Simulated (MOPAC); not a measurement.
**CH5BOS (SMILES CB(O)S): PM6**

Aim: the vertical ionisation energy of CH5BOS at PM6, from 2 runs. 

The calculation is run with MOPAC 23.2.5.

3 further runs of the same task are left out: 2 that didn't finish, 1 set aside as unsound or not needed.

### Step 1. The structure to begin with

The species is CH5BOS (9 atoms), meant as a singlet with charge 0. SMILES: `CB(O)S`. Geometry: optimised at PM6. This is one conformer, not always the lowest.

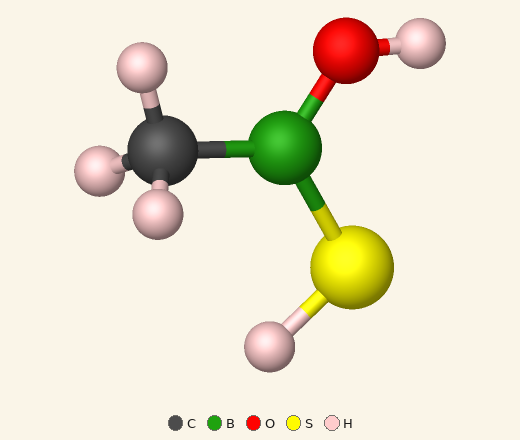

Viewed from a chosen angle; carbon dark grey, boron green, oxygen red, sulfur yellow, hydrogen pink.

### Step 2. The harmonic vibrations at PM6

Contents of calc.mop:

```
PM6 THERMO FORCE AUX(PRECISION=6) THREADS=1
PM6 frequencies

C      0.244183 1     0.857962 1    -0.675099 1
B      0.089978 1    -0.462453 1     0.147870 1
O      0.866435 1    -1.526543 1    -0.162617 1
S     -1.077777 1    -0.684280 1     1.520116 1
H     -0.699090 1     1.124276 1    -1.155787 1
H      0.554113 1     1.679767 1    -0.026504 1
H      1.003627 1     0.723148 1    -1.451337 1
H      0.822317 1    -2.352385 1     0.295219 1
H     -1.664663 1     0.532212 1     1.550543 1
```

The run is started by

```sh
$ mopac calc.mop
```

calc.out, cut to the lines that bear on the results:

```text
MOPAC v23.2.5
PM6 CALCULATION RESULTS
[...]
           Empirical Formula: C H5 O B S  =     9 atoms
      MOLECULAR POINT GROUP   :   Cs
[...]
 DIPOLE           X         Y         Z       TOTAL
 POINT-CHG.    -1.393    -0.052     0.002     1.394
 HYBRID         0.597    -0.034     0.001     0.597
 SUM           -0.796    -0.085     0.003     0.801
          GRADIENT NORM =   0.06471
[...]
         ENERGY IS NOT MEANINGFULL. ZERO POINT ENERGY PRINTED
[...]
 FREQUENCY          -167.14         C 1 -- H 6         +33.8% (-99.9%)      0.3%
[...]
 FREQUENCY           221.71         C 1 -- B 2         +24.6% (264.6%)      0.2%
[...]
 FREQUENCY          2693.11         C 1 -- H 7         +44.1% ( 67.8%)     99.4%
[...]
 FREQUENCY          2695.26         S 4 -- H 9         +64.4% ( 81.1%)    100.0%
[...]
 FREQUENCY          2697.20         C 1 -- H 6         +49.1% ( 72.2%)     98.0%
[...]
 FREQUENCY          2778.28         C 1 -- H 5         +34.1% ( 56.2%)     96.7%
[...]
   TEMP. (K)   PARTITION FUNCTION   H.O.F.    ENTHALPY  HEAT CAPACITY ENTROPY
                                   KCAL/MOL   CAL/MOLE    CAL/K/MOL  CAL/K/MOL
 298.00  VIB.     0.7695D+01                  1961.5371    14.4233    10.6374
         ROT.     0.8167D+05                   888.2803     2.9808    25.4569
         INT.     0.6285D+06                  2849.8174    17.4041    36.0944
         TRA.     0.6395D+27                  1480.4672     4.9680    38.8946
         TOT.                     -102.997    4330.2846    22.3722    74.9889
 200.00  VIB.     0.2725D+01                   783.0402     9.5071     5.9071
         ROT.     0.4490D+05                   596.1613     2.9808    24.2683
[...]
           FORCE CONSTANT IN CARTESIAN COORDINATES (Millidynes/A)
    ATOM   CHEMICAL       X               Y               Z
   NUMBER   SYMBOL  FORCE CONSTANT  FORCE CONSTANT  FORCE CONSTANT
      1       C        6.615577        6.089595        5.884053
      2       B        7.806981        6.635619        1.428416
      3       O        4.825062        4.657603        0.423831
      4       S        3.628640        4.428299        0.119136
      5       H        0.961940        1.272636        2.877917
      6       H        0.961624        1.273002        2.877866
      7       H        0.971050        3.690897        0.520416
      8       H        3.144903        0.565472        0.165282
      9       H        2.157549        2.304099        0.035375
[...]
 * JOB ENDED NORMALLY *
[...]
```

Run time: 0.22 s. Hardware: 1 thread of Arm Neoverse N1, shared host.

### Step 3. The doublet cation: a single-point energy at PM6

Contents of run.mop:

```
PM6 UHF 1SCF DOUBLET DISP CHARGE=1 AUX(PRECISION=6) T=10M THREADS=1
PM6 energy

C      0.244183 +1     0.857962 +1    -0.675099 +1
B      0.089978 +1    -0.462453 +1     0.147870 +1
O      0.866435 +1    -1.526543 +1    -0.162617 +1
S     -1.077777 +1    -0.684280 +1     1.520116 +1
H     -0.699090 +1     1.124276 +1    -1.155787 +1
H      0.554113 +1     1.679767 +1    -0.026504 +1
H      1.003627 +1     0.723148 +1    -1.451337 +1
H      0.822317 +1    -2.352385 +1     0.295219 +1
H     -1.664663 +1     0.532212 +1     1.550543 +1
```

The run is started by

```sh
$ mopac run.mop
```

run.out, cut to the lines that bear on the results:

```text
MOPAC v23.2.5
PM6 CALCULATION RESULTS
[...]
           Empirical Formula: C H5 O B S  =     9 atoms
      MOLECULAR POINT GROUP   :   Cs
[...]
     SCF FIELD WAS ACHIEVED
[...]
                              SUM =        108.47098 KCAL/MOL = FINAL HEAT OF FORMATION
          TOTAL ENERGY            =       -705.19343 EV
          ELECTRONIC ENERGY       =      -2048.31519 EV
          CORE-CORE REPULSION     =       1343.12176 EV
          COSMO AREA              =        111.27 SQUARE ANGSTROMS
          COSMO VOLUME            =         97.37 CUBIC ANGSTROMS
          IONIZATION POTENTIAL    =         15.700538 EV
          ALPHA SOMO LUMO (EV)    =        -16.082 -6.467
          BETA  SOMO LUMO (EV)    =        -15.701 -8.854
          NO. OF ALPHA ELECTRONS  =         12
          NO. OF BETA  ELECTRONS  =         11
          MOLECULAR WEIGHT        =         75.9199         POINT GROUP:  Cs
[...]
              NET ATOMIC CHARGES AND DIPOLE CONTRIBUTIONS
  ATOM NO.   TYPE          CHARGE      No. of ELECS.   s-Pop       p-Pop       d-Pop
    1          C          -0.600859        4.6009     1.09889     3.50197
    2          B           0.445562        2.5544     0.98079     1.57365
    3          O          -0.414383        6.4144     1.69398     4.72041
    4          S           0.404558        5.5954     1.88999     3.53303     0.17243
    5          H           0.196107        0.8039     0.80389
    6          H           0.196902        0.8031     0.80310
    7          H           0.221315        0.7787     0.77868
    8          H           0.351995        0.6480     0.64800
    9          H           0.198803        0.8012     0.80120
 DIPOLE           X         Y         Z       TOTAL
 POINT-CHG.    -2.537     0.679     2.409     3.564
 HYBRID        -0.200    -0.614     0.523     0.831
 SUM           -2.737     0.065     2.932     4.011
[...]
                    (S**2)  =    0.762420
[...]
 * JOB ENDED NORMALLY *
[...]
```

Run time: 0.04 s. Hardware: 1 thread of Arm Neoverse N1, shared host.

### Step 4. Summary of results

Level: PM6.

```
                                          quantity                  value
                     run 2, PM6: heat of formation        -103.0 kcal/mol
            run 2, PM6: lowest harmonic wavenumber  167i cm⁻¹ (imaginary)
           run 2, PM6: highest harmonic wavenumber              2778 cm⁻¹
                      doublet cation: total energy           -25.91538 Eh
        doublet cation: HOMO energy (over α and β)              -15.70 eV
        doublet cation: LUMO energy (over α and β)               -8.85 eV
                 doublet cation: heat of formation         108.5 kcal/mol
                              doublet cation: ⟨S²⟩                  0.762
vertical ionisation energy (to the doublet cation)               9.170 eV
```

The vertical ionisation energy comes to 9.17 eV (211 kcal/mol). 1 mode is imaginary (lowest 167i cm⁻¹): a first-order saddle point.
